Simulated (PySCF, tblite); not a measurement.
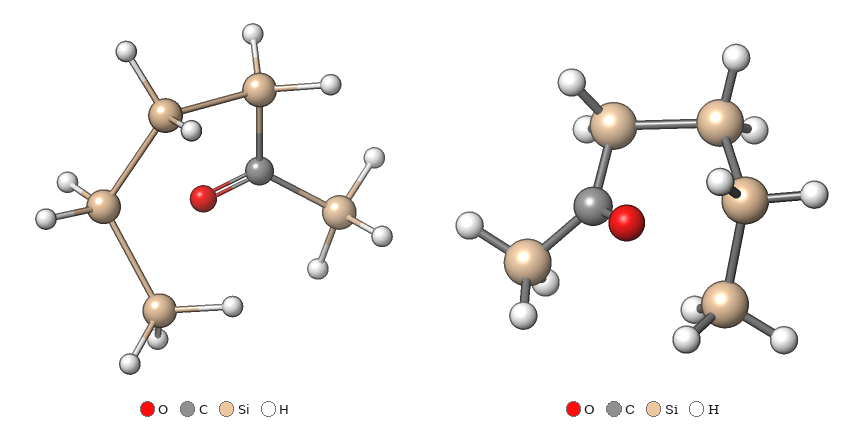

Both panels show the same species.

Computed geometry: GFN2-xTB optimisation. A GFN2-xTB frequency run at this geometry shows a minimum.

Which formula does it have?

Answer. CH₁₂OSi₅, 19 atoms: 1 carbon, 12 hydrogen, 1 oxygen and 5 silicon.

Name functional groups in it.

Answer. Among them: Si–H bond.

What is its SMILES?

Answer. O=C([SiH3])[SiH2][SiH2][SiH2][SiH3]

Does it have rings?

Answer. It has no ring.

More results for the same structure follow; atom numbers are the same in all pictures, views and colours differ.

**Symmetry**

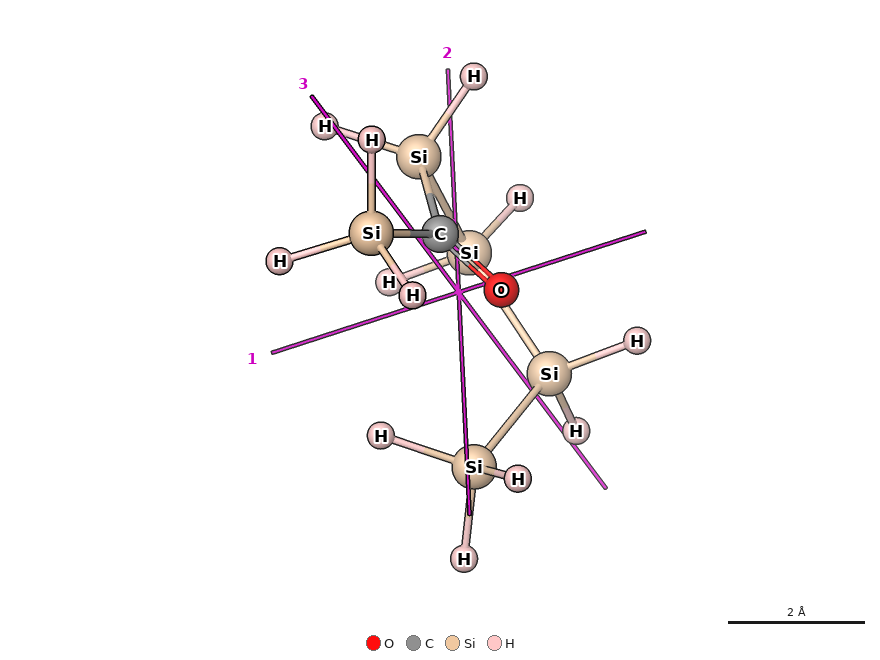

The three principal axes of inertia are drawn and numbered. Depth is shown by fading: the farther an atom, the more it takes the colour of the background. A GFN2-xTB frequency run at this geometry shows a minimum. Masses are those of the most abundant isotopes; constants are for the rigid equilibrium geometry.

Which line is the a axis (least moment of inertia), which b and which c?

Answer. a is line 3, b is line 2, c is line 1; the moments are 454, 632, 994 u Å².

Classify the rotor and give the rotational constants (GHz).

Answer. An asymmetric top (C1): A = 1.11, B = 0.800, C = 0.509 GHz. Ray's parameter κ is −0.03, midway between the limits.

**NMR shielding**

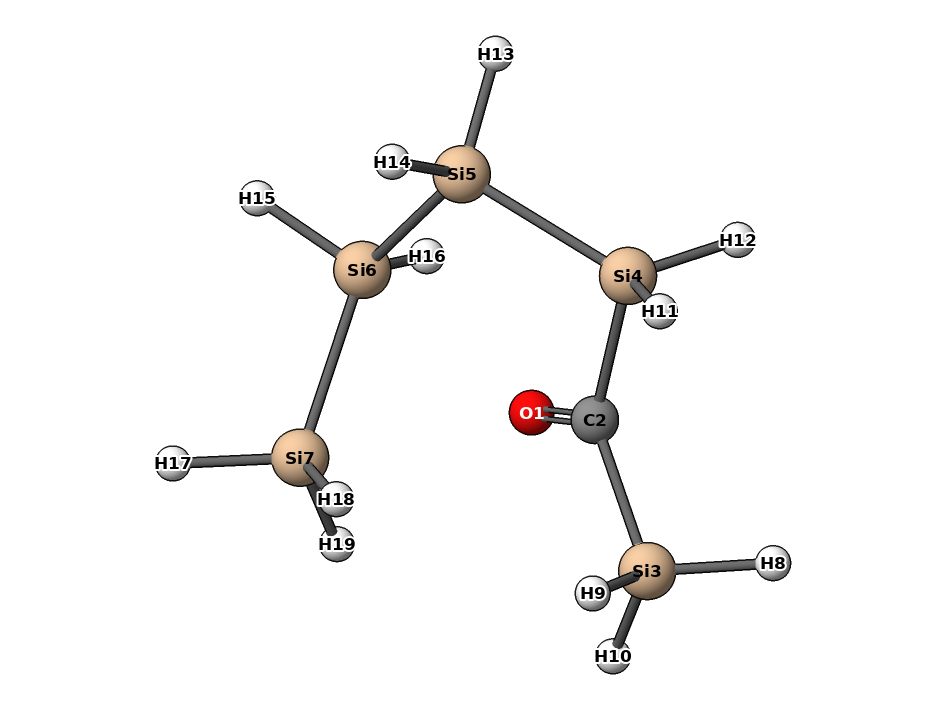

The questions are on isotropic NMR shieldings of the Si atoms. A GFN2-xTB frequency run at this geometry shows a minimum. Method: GIAO PBE0/pcSseg-1 NMR shielding, non-relativistic, gas phase (PySCF 2.14.0).

Which Si atom is the most shielded (lowest chemical shift)?

Answer. Si5 (476.1 ppm).

Which Si atom is the least shielded (highest chemical shift)?

Answer. Si4 (421.9 ppm).

How wide is the range of Si shifts?

Answer. 54.2 ppm.

Give the isotropic NMR shieldings of the Si atoms atom by atom.

| atom | σ (ppm) |
| --- | --- |
| Si3 | 425.0 |
| Si4 | 421.9 |
| Si5 | 476.1 |
| Si6 | 467.3 |
| Si7 | 455.1 |

**Dipole moment**

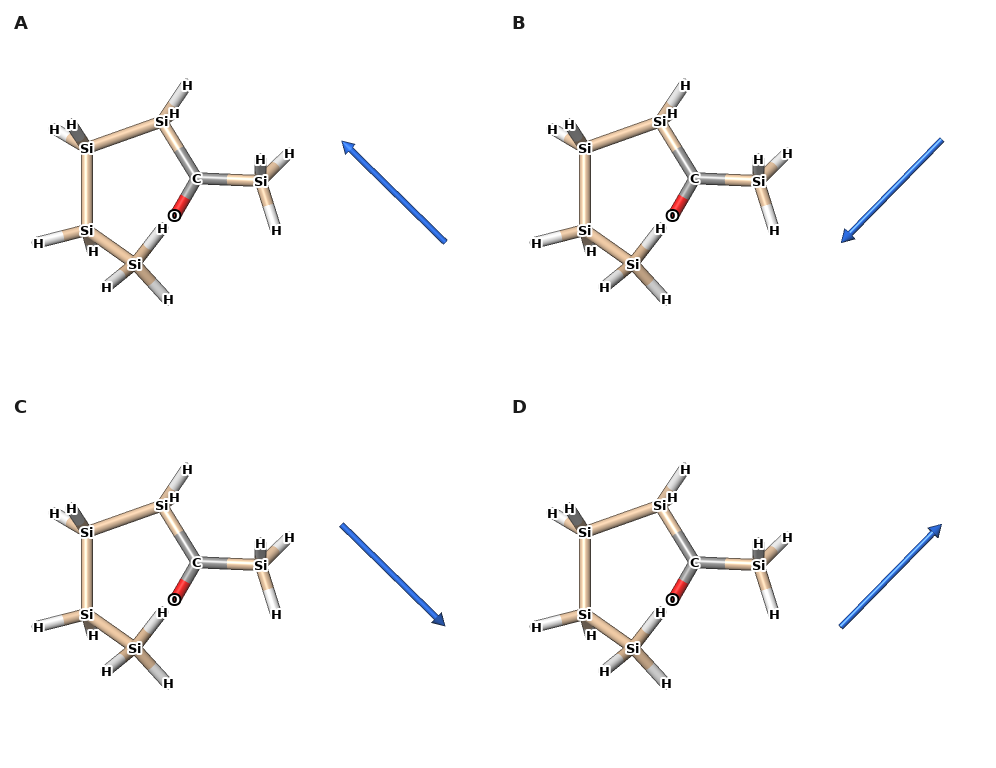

The same molecule four times, each with an arrow. A GFN2-xTB frequency run at this geometry shows a minimum. Level of theory: PBE0/pcSseg-1, gas phase (PySCF 2.14.0).

Which arrow points along the dipole moment, from the negative to the positive end?

Answer. D. The dipole moment is 2.67 D.

**Quadrupole coupling**

A GFN2-xTB frequency run at this geometry shows a minimum. Electric field gradients from the ground-state density, PBE0/pcSseg-1 (PySCF 2.14.0), non-relativistic apart from any core potentials.

Give the largest field-gradient component, the quadrupole coupling constant and the asymmetry for 17O at O1 (Q = −25.6 mb), 2H at H8 (Q = 2.86 mb), 2H at H9 (Q = 2.86 mb).

```json
{"atom": "O1", "V_zz (a.u.)": "−2.061", "e²qQ/h (MHz)": "12.40", "η": "0.52"}
{"atom": "H8", "V_zz (a.u.)": "0.163", "e²qQ/h (MHz)": "0.109", "η": "0.02"}
{"atom": "H9", "V_zz (a.u.)": "0.163", "e²qQ/h (MHz)": "0.110", "η": "0.02"}
```

The geometry is semi-empirical. Around Si such bond lengths and angles can be off by a tenth of an ångström or more and by several degrees, and values that hang on the shape move with them.

Wall time with 19 atoms in the input: PBE0/pcSseg-1 NMR shielding in PySCF, 67 s, on one thread of Arm Neoverse V1. Time covers all that its run computed. The hosts were shared with other jobs, which can slow a run.
